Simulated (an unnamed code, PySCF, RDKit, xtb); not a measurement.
**Solving C3H10BeSi, step by step**

Only the formula C3H10BeSi is given. Aim: find the structure of lowest free energy at 298.15 K, then its properties.

The funnel: GFN2-xTB relaxations, single points with a density functional, relaxations at PBE0-D3(BJ)/def2-SVP, harmonic vibrations, and a last energy at a higher level. All values are calculated.

9 further runs of the same task are left out: 9 set aside as unsound or not needed.

### Step 1. Possible bonding patterns

A program enumerates the bonding patterns with one Lewis structure each (two rings at most, one unusual centre or charged pair), with their diastereomers. O–O, O–halogen and N–halogen bonds and N–N–N chains are not drawn. That gives 37 candidates.

c022 C[CH+][Be-]([CH3])[SiH3]; c054 C[CH](C)[BeH-][SiH2+]; c165 [BeH2-][Si+](C)CC; c175 [CH3][Be][CH2]C[SiH3]; c224 [BeH][Si@H](C)CC; c231 [BeH][CH2][C@H](C)[SiH3]; c248 [CH3][Be][C@H](C)[SiH3]; c259 [BeH2-][SiH+]C(C)C; c265 [BeH][C@H](C)[SiH2]C; c298 [CH3][Be][SiH](C)C; c299 [BeH][C@H]([SiH3])CC; c302 [BeH][CH2][SiH2]CC; c338 [CH3][BeH-][Si+](C)C; c397 [BeH][CH2]CC[SiH3]; c411 C[CH2][Be-]([CH3])[SiH2+]; c433 [BeH][SiH2]CCC; c479 [BeH][C](C)(C)[SiH3]; c484 CC[CH2][Be][SiH3]; c485 C[SiH+][Be-]([CH3])[CH3]; c537 [BeH][SiH2]C(C)C; c544 [CH3][BeH-][SiH+]CC; c567 C[CH2][BeH-][SiH+]C; c606 [BeH2-][SiH+]CCC; c631 [CH2+][Be-]([CH3])[SiH2]C; c665 C[CH2][Be][SiH2]C; c671 [BeH][Si](C)(C)C; c773 [CH3][Be][CH2][SiH2]C; c790 C[CH2][Be][CH2][SiH3]; c823 [CH2+][Be-]([CH3])[CH2][SiH3]; c829 [BeH][CH2]C[SiH2]C; c848 [CH3][Be][SiH2]CC; c852 [BeH][C@H](C)C[SiH3]; c891 [CH2+][Be-]([SiH3])[CH2]C; c899 [BeH][CH2][SiH](C)C; c941 C[CH](C)[Be][SiH3]; c953 [CH3][Be-]([CH3])[CH+][SiH3]; c974 CC[CH2][BeH-][SiH2+].

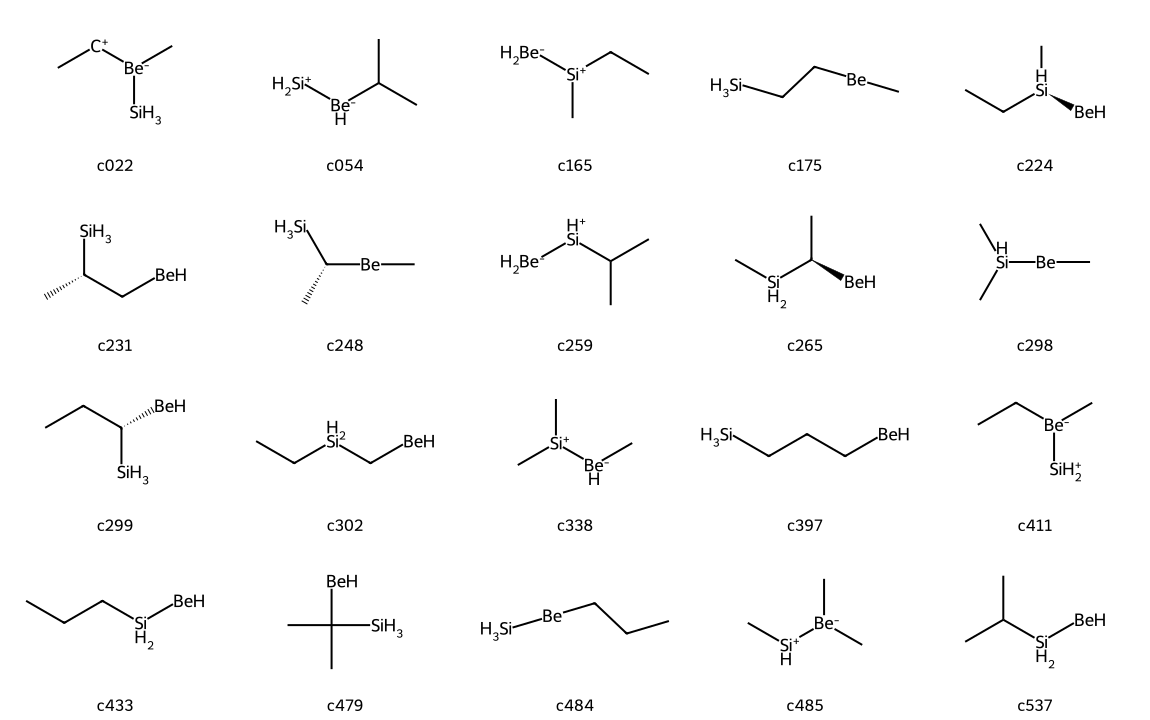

Structural formulas of the candidates (the first 20).

Candidates are built by distance geometry, with a force field where one applies, in up to four conformers (letters a to d).

### Step 2. First filter: tight binding

All 81 starts are relaxed the same way. One of them, c544a (enumerated, embedded by distance geometry and UFF), in full:

Input file start.xyz:

```xyz
15
c544a
C      1.114860    -1.194427    -0.529470
C     -2.810953    -1.007713    -0.981329
C     -2.405277    -1.461984     0.411635
Be    -0.301257     0.766062    -1.721735
Si    -1.363097    -0.382952    -1.931880
H      1.021885    -0.963086     0.558998
H      2.041737    -0.748250    -0.910290
H      1.163450    -2.280141    -0.638332
H     -0.274059     0.886193    -1.087850
H     -0.975343    -1.044872    -3.149506
H     -3.297240    -1.854151    -1.485595
H     -3.556994    -0.133827    -0.871306
H     -3.272292    -1.796212     1.009408
H     -1.934617    -0.626667     0.998535
H     -1.639817    -2.304737     0.357846
```

Started as:

```sh
$ xtb start.xyz --gfn 2 --opt
```

The log of the run, cut to the lines that bear on the results:

```text
* xtb version 6.7.1
[...]
          :  # basis functions                  36          :
[...]
          :  # electrons                        28          :
[...]
          :  Hamiltonian                  GFN2-xTB          :
[...]
          :  net charge                          0          :
          :  unpaired electrons                  0          :
[...]
   *** convergence criteria satisfied after 22 iterations ***
[...]
   *** GEOMETRY OPTIMIZATION CONVERGED AFTER 77 ITERATIONS ***
[...]
   *** convergence criteria satisfied after 3 iterations ***
[...]
         ::                     SUMMARY                     ::
         :::::::::::::::::::::::::::::::::::::::::::::::::::::
         :: total energy             -13.896914331233 Eh    ::
         :: gradient norm              0.000420244060 Eh/a0 ::
         :: HOMO-LUMO gap              3.240389643919 eV    ::
         ::.................................................::
         :: SCC energy               -14.088997737228 Eh    ::
         :: -> isotropic ES           -0.015109973941 Eh    ::
         :: -> anisotropic ES          0.004286421978 Eh    ::
         :: -> anisotropic XC         -0.007610248774 Eh    ::
         :: -> dispersion             -0.008753811469 Eh    ::
         :: repulsion energy           0.192083405995 Eh    ::
         :: add. restraining           0.000000000000 Eh    ::
         :: total charge              -0.000000000000 e     ::
         :::::::::::::::::::::::::::::::::::::::::::::::::::::
[...]
        14        2.0000           -0.3487950              -9.4912 (HOMO)
        15                         -0.2297129              -6.2508 (LUMO)
[...]
          | TOTAL ENERGY              -13.896914331233 Eh   |
          | GRADIENT NORM               0.000420244060 Eh/α |
          | HOMO-LUMO GAP               3.240389643919 eV   |
           -------------------------------------------------
[...]
```

### Step 3. The minima found

71 of the 81 relaxations converged; 13 ended on a minimum already found. 58 distinct structures remain, the lowest 22 here:

```csv
label,start,SMILES after,spin,energy (kcal/mol),note
c259b,drawn,[BeH2][SiH][CH]([CH3])[CH3] ‡,singlet,0.0,
c165a,drawn,[BeH2][Si]([CH3])[CH2][CH3] ‡,singlet,2.8,
c231c,drawn,[CH3][CH]1([SiH3])[BeH][CH2]1 ‡,singlet,4.5,bonds changed
c433c,drawn,[H]1[BeH][SiH2][CH2][CH2][CH2]1 ‡,singlet,5.2,bonds changed
c537a,drawn,[BeH][SiH2]C(C)C,singlet,5.9,
c397a,drawn,[SiH3][CH]1[H][BeH]2[CH2][CH2]21 ‡,singlet,5.9,
c606b,drawn,[H]1[BeH][SiH2][CH2][CH2][CH2]1 ‡,singlet,6.3,bonds changed
c299b,drawn,[BeH][C@H]([SiH3])CC,singlet,6.8,
c433a,drawn,[BeH][SiH2]CCC,singlet,7.0,
c299a,drawn,[BeH][C@H]([SiH3])CC,singlet,7.1,
c397c,drawn,[BeH][CH2]CC[SiH3],singlet,7.2,
c231a,drawn,[BeH][CH2][C@H](C)[SiH3],singlet,7.3,
c852c,drawn,[CH3][CH]1[BeH][CH2]1[SiH3] ‡,singlet,7.5,bonds changed
c299c,drawn,[CH3][CH]1[H][BeH][CH]1[SiH3] ‡,singlet,7.6,bonds changed
c302b,drawn,[H]1[BeH][CH2][SiH2][CH2][CH2]1 ‡,singlet,8.7,
c848a,drawn,[H]1[BeH][CH2][SiH2][CH2][CH2]1 ‡,singlet,8.8,bonds changed
c397b,drawn,[BeH][CH2]CC[SiH3],singlet,8.9,
c852b,drawn,[BeH][C@H](C)C[SiH3],singlet,9.2,
c479a,drawn,[CH3][C]1([CH3])[BeH][SiH3]1 ‡,singlet,9.8,
c891a,drawn,[BeH][CH2][SiH2]CC,singlet,11.5,bonds changed
c829b,drawn,[BeH][CH2]C[SiH2]C,singlet,12.0,
c829c,drawn,[CH3][SiH2][CH2]1[BeH][CH2]1 ‡,singlet,12.2,
```

‡ marks the bonded skeleton alone, with all bonds drawn single: no Lewis structure was assigned that passes a check against the bond lengths.

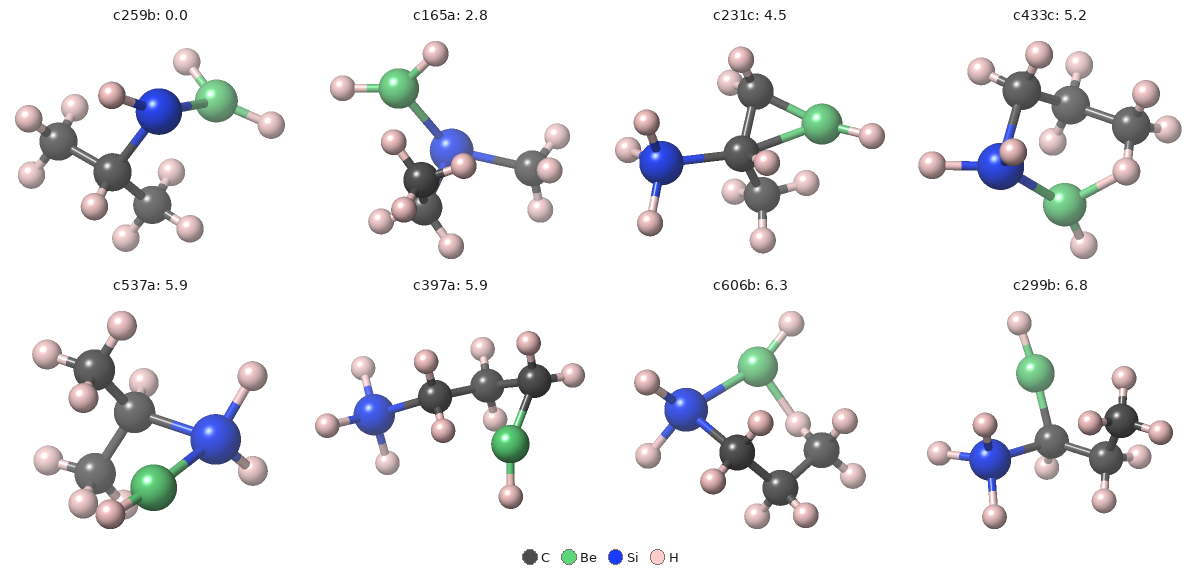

The 8 lowest minima that did not fall apart, with their GFN2-xTB energies in kcal/mol.

### Step 4. Second filter: single points

A choice of the minima (the low ones first, few conformers of a pattern, up to a cap) and the lowest that fell apart get a single point at r2SCAN-D4/def2-SVP on the tight-binding geometry, and one at HF/STO-3G for comparison. The lowest singlets are also tried as triplets at the same geometry (label ending in t). Within 30 kcal/mol but not screened, among others: c397b, c852b, c479a, c891a, c829b, c829c, c544a, c829a, c899a, c265a and 5 more. The first, c259b:

Input file input.yaml:

```yaml
crystal:
  periodic: [false, false, false]
  atoms:
    - {symbol: C, position_ang: [-1.475478, -0.310493, -1.068136]}
    - {symbol: C, position_ang: [-2.574895, -1.358280, -1.245467]}
    - {symbol: C, position_ang: [-1.162373, -0.130991, 0.410739]}
    - {symbol: Be, position_ang: [0.791890, -1.869579, -0.158915]}
    - {symbol: Si, position_ang: [0.083946, -0.878293, -2.013781]}
    - {symbol: H, position_ang: [0.208597, -3.067741, -0.139941]}
    - {symbol: H, position_ang: [1.736206, -1.323909, 0.575124]}
    - {symbol: H, position_ang: [-0.476491, -0.767404, -3.395726]}
    - {symbol: H, position_ang: [-1.850794, 0.646496, -1.457213]}
    - {symbol: H, position_ang: [-2.245217, -2.318794, -0.853797]}
    - {symbol: H, position_ang: [-3.474981, -1.066728, -0.705149]}
    - {symbol: H, position_ang: [-2.835756, -1.487837, -2.294691]}
    - {symbol: H, position_ang: [-2.055634, 0.145811, 0.973231]}
    - {symbol: H, position_ang: [-0.412487, 0.641885, 0.566105]}
    - {symbol: H, position_ang: [-0.777512, -1.056359, 0.829878]}
basis:
  gaussian: {orbitals: def2-SVP}
hamiltonian: {xc: {name: r2SCAN}, dispersion: d4}
scf: {lower_state_search: off}
```

Started as:

```sh
$ dft run input.yaml --threads 2 --pin off --max-ram 4350MiB --events-out events.jsonl --progress --plain --runs-dir runs
```

The log of the run, cut to the lines that bear on the results:

```text
Warning: RAYON_NUM_THREADS=2 ignored (pool sized by the plan → 2); use --threads N
Functional definition: r2SCAN
  name "r2SCAN"
[...]
1384 factors; their error is unknown
[...]
mean field -11541.83455700 eV, -424.1545966334 hartree, gradient 8.7e-6 eV, S^2 0.000000; 0 other end points of the search recorded, 0 dependent functions left out
reference -11541.83457220 eV, -424.1545971918 hartree; 23, 23 occupied and 96, 96 virtual orbitals, 1384 factors
Total energy: -11541.93014048 eV, -424.1581092613 hartree
Checks for a lower state left out: stability, starts, cluster_reference, orbital_swaps, neighbouring_geometries, increment
```

Wall time 2.1 s (2 threads of Intel Xeon at 2.70GHz, shared host).

Relative energies in kcal/mol, each column from its lowest structure that stays in one piece:

```csv
label,SMILES,spin,GFN2-xTB,HF/STO-3G,r2SCAN-D4/def2-SVP
c848a,[H]1[BeH][CH2][SiH2][CH2][CH2]1 ‡,singlet,8.8,0.0,0.0
c302b,[H]1[BeH][CH2][SiH2][CH2][CH2]1 ‡,singlet,8.7,1.9,1.1
c299a,[BeH][C@H]([SiH3])CC,singlet,7.1,4.1,7.7
c299b,[BeH][C@H]([SiH3])CC,singlet,6.8,7.8,9.9
c397c,[BeH][CH2]CC[SiH3],singlet,7.2,5.4,11.5
c299c,[CH3][CH]1[H][BeH][CH]1[SiH3] ‡,singlet,7.6,21.7,15.5
c433a,[BeH][SiH2]CCC,singlet,7.0,10.1,17.8
c537a,[BeH][SiH2]C(C)C,singlet,5.9,12.9,18.9
c231a,[BeH][CH2][C@H](C)[SiH3],singlet,7.3,18.4,19.2
c606b,[H]1[BeH][SiH2][CH2][CH2][CH2]1 ‡,singlet,6.3,15.1,19.4
c852c,[CH3][CH]1[BeH][CH2]1[SiH3] ‡,singlet,7.5,20.6,20.3
c231c,[CH3][CH]1([SiH3])[BeH][CH2]1 ‡,singlet,4.5,28.9,22.4
c397a,[SiH3][CH]1[H][BeH]2[CH2][CH2]21 ‡,singlet,5.9,25.7,24.1
c433c,[H]1[BeH][SiH2][CH2][CH2][CH2]1 ‡,singlet,5.2,30.5,25.1
c165a,[BeH2][Si]([CH3])[CH2][CH3] ‡,singlet,2.8,43.6,52.9
c259b,[BeH2][SiH][CH]([CH3])[CH3] ‡,singlet,0.0,48.7,57.8
c953b,[Be][CH][SiH3].[CH3][CH3] ‡,singlet,83.9,124.4,86.4
c848at,[H]1[BeH][CH2][SiH2][CH2][CH2]1 ‡,triplet,–,–,119.1
c299at,[BeH][C@H]([SiH3])CC,triplet,–,–,123.0
```

‡ marks the bonded skeleton alone, with all bonds drawn single: no Lewis structure was assigned that passes a check against the bond lengths.

Measured from c848a, GFN2-xTB misplaces c259b by 67 kcal/mol against r2SCAN-D4/def2-SVP, so minima dropped on its energies alone could hide the lowest isomer.

### Step 5. Third filter: density-functional geometries

6 candidates are relaxed at PBE0-D3(BJ)/def2-SVP (chosen among the lowest in one piece). The first, c848a:

Input file input.yaml:

```yaml
crystal:
  periodic: [false, false, false]
  atoms:
    - {symbol: C, position_ang: [2.168656, 0.442921, -1.081743]}
    - {symbol: C, position_ang: [-0.766404, -0.202320, -1.318172]}
    - {symbol: C, position_ang: [-0.340288, -1.316832, -2.252878]}
    - {symbol: Be, position_ang: [2.269670, -0.954236, -2.103639]}
    - {symbol: Si, position_ang: [0.478668, 1.238630, -1.369792]}
    - {symbol: H, position_ang: [2.850372, -1.777131, -2.909533]}
    - {symbol: H, position_ang: [2.927271, 1.211833, -1.232507]}
    - {symbol: H, position_ang: [2.222702, 0.226819, -0.011195]}
    - {symbol: H, position_ang: [0.386300, 1.865244, -2.698127]}
    - {symbol: H, position_ang: [0.090499, 2.229026, -0.355923]}
    - {symbol: H, position_ang: [-0.842858, -0.593396, -0.302937]}
    - {symbol: H, position_ang: [-1.764244, 0.136690, -1.594983]}
    - {symbol: H, position_ang: [-0.970607, -2.201434, -2.164809]}
    - {symbol: H, position_ang: [-0.359514, -0.982961, -3.287966]}
    - {symbol: H, position_ang: [0.692573, -1.621771, -2.023842]}
basis:
  gaussian:
    orbitals: def2-SVP
scf:
  lower_state_search: off
relax:
  f_tol: 0.003
hamiltonian:
  xc: pbe0
  dispersion: d3bj
```

Started as:

```sh
$ dft run input.yaml --threads 2 --pin off --max-ram 4350MiB --events-out events.jsonl --progress --plain --runs-dir runs
```

The log of the run, cut to the lines that bear on the results:

```text
Warning: RAYON_NUM_THREADS=2 ignored (pool sized by the plan → 2); use --threads N
[...]
Functional definition: PBE0
  name "PBE0"
[...]
1341 factors; integrals over basis functions are off by at most 4.9e-4 eV
[...]
mean field -11539.38905463 eV, -424.0647260788 hartree, gradient 5.3e-6 eV, S^2 0.000000; 0 other end points of the search recorded, 0 dependent functions left out
[...]
Atom 11 at    -1.782082     0.224537    -1.505748 Å, force    -0.000141     0.000625    -0.000668 eV/Å
Atom 12 at    -1.314911    -2.155583    -2.193002 Å, force     0.001601     0.000575     0.000318 eV/Å
Atom 13 at    -0.477236    -1.052379    -3.300944 Å, force    -0.000569    -0.000596     0.002210 eV/Å
Atom 14 at     0.422398    -1.897734    -2.025925 Å, force    -0.000039    -0.000024    -0.000658 eV/Å
Dipole moment:    -0.037723    -0.054458     0.147406 e Å
Checks for a lower state left out: stability, starts, cluster_reference, orbital_swaps, neighbouring_geometries, increment
```

Run time: 38 s. Hardware: 2 threads of Intel Xeon at 2.70GHz, shared host.

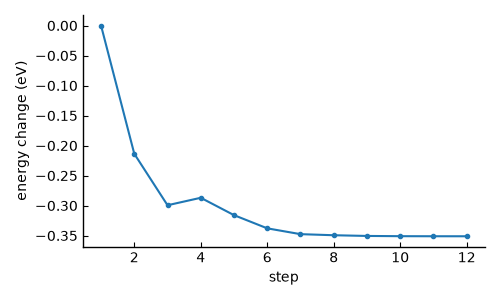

Energy along the run, all evaluated steps.

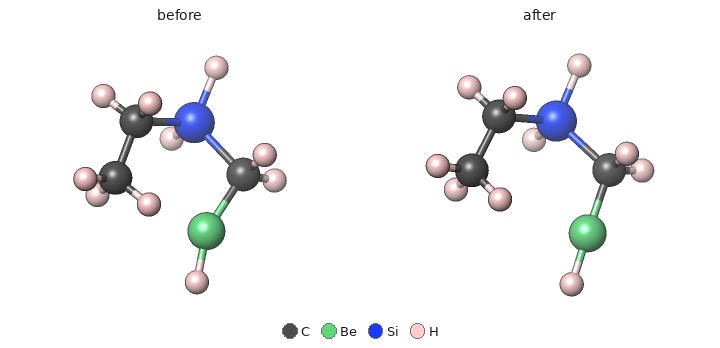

Before and after, at one scale.

After the run. Bond lengths: C2–C3 1.525 Å, C1–Be4 1.673 Å, C1–Si5 1.878 Å, C2–Si5 1.890 Å, Be4–H6 1.338 Å, C1–H7 1.107 Å, C1–H8 1.108 Å, Si5–H9 1.502 Å, Si5–H10 1.500 Å, C2–H11 1.104 Å, C2–H12 1.104 Å, C3–H13 1.102 Å, C3–H14 1.102 Å, C3–H15 1.105 Å. Some angles: C3–C2–Si5 114.1°, Be4–C1–Si5 115.5°, C1–Si5–C2 110.8°, C2–C3–H13 112.2°, C2–C3–H14 111.8°, C2–C3–H15 112.1°, C3–C2–H11 110.5°, C3–C2–H12 110.3°, Si5–C2–H11 108.2°, Si5–C2–H12 107.7°.

(Part 1 of 3 ends here.)
